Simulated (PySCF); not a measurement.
## Electronic structure of C$_{6}$H$_{7}$OP (SMILES c1cpc(C2CC2)o1) in real space

Input file:

```
{"job": {"kind": "uv", "xc": "B3LYP", "basis": "def2-SVPD", "nstates": 8, "ntriplets": 3}, "charge": 0, "multiplicity": 1}
C      2.565560    -0.682809     0.040003
C      2.639516     0.573108     0.539015
P      1.036793     1.314270     0.620239
C      0.415731    -0.155084    -0.033326
C     -0.975503    -0.503324    -0.340385
C     -2.073539    -0.006077     0.564498
C     -1.923364     0.573050    -0.800298
O      1.337695    -1.100619    -0.282273
H      3.356175    -1.391325    -0.132906
H      3.551390     1.051462     0.844008
H     -1.080938    -1.492180    -0.770341
H     -2.905138    -0.664628     0.763599
H     -1.773900     0.599960     1.406906
H     -2.650704     0.318978    -1.556298
H     -1.524187     1.573205    -0.884355
```

Command:

```sh
OMP_NUM_THREADS=1 python probes_run.py task.json out
```

Geometry: GFN2-xTB.

Level of theory: PySCF 2.14.0, B3LYP/def2-SVPD, SCF density, gas phase.

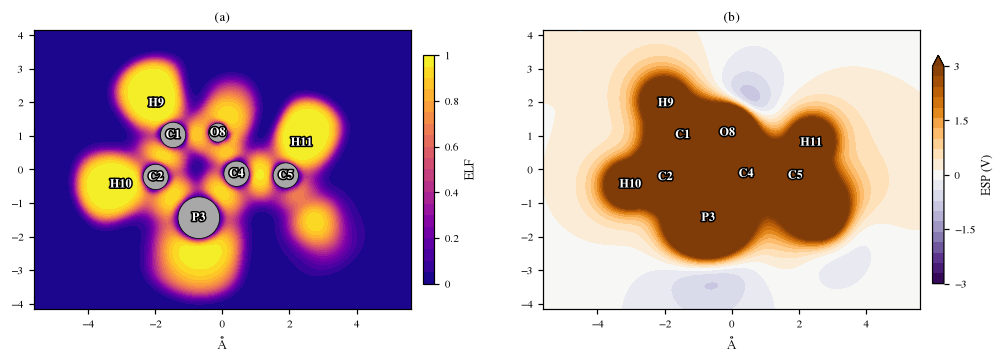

Figure 1. (a) ELF; (b) electrostatic potential on the plane of atoms C1, O8 and C4. Grey discs cover the atomic cores in the ELF map.

What do the fields say about this system?

Answer. Atoms in the plane: C, P, O and H.
C–O (1.34 Å): the ELF peaks at about 0.90 between the atoms; a shared but strongly polarised pair.
C–C (1.35 Å): the ELF peaks at about 0.95 between the atoms: localised, covalent bonding.
C–P (1.72 Å): the ELF peaks at about 0.95 between the atoms; a covalent bond.
C–H (1.07 Å): the ELF climbs to about 1 towards the hydrogen, as it does in any bond to H: a covalent bond by its length.
C–C (1.47 Å): the ELF peaks at about 0.95 between the atoms: a covalent bond.
The ELF also peaks beside P3 and O8, away from the bonds: lone-pair regions.
In this plane, outside the dense part of the molecule, the potential is most negative (−0.9 V) near O8.

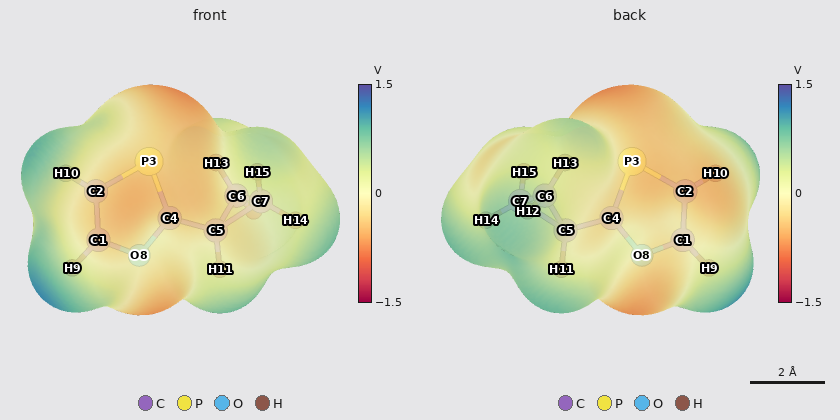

Figure 2. The electrostatic potential painted on the density surface at 0.002 e/bohr³, seen from the front and from behind; red is negative and blue positive.

Which sites attract a positive test charge, and which a negative one?

Answer. A positive charge is drawn to the negative regions and a negative charge to the positive ones. The most negative region (about −0.7 V, or −16 kcal/mol for a unit charge) lies over P3 and O8, the most positive (about +1.1 V, or +25 kcal/mol for a unit charge) over H9.

How polar is the molecule by this calculation?

Answer. Its dipole moment is 1.06 D.

Run time: the TDDFT B3LYP/def2-SVPD run behind this (15 atoms in its input) needed 2.2 min (wall time) on one thread (processor not recorded).
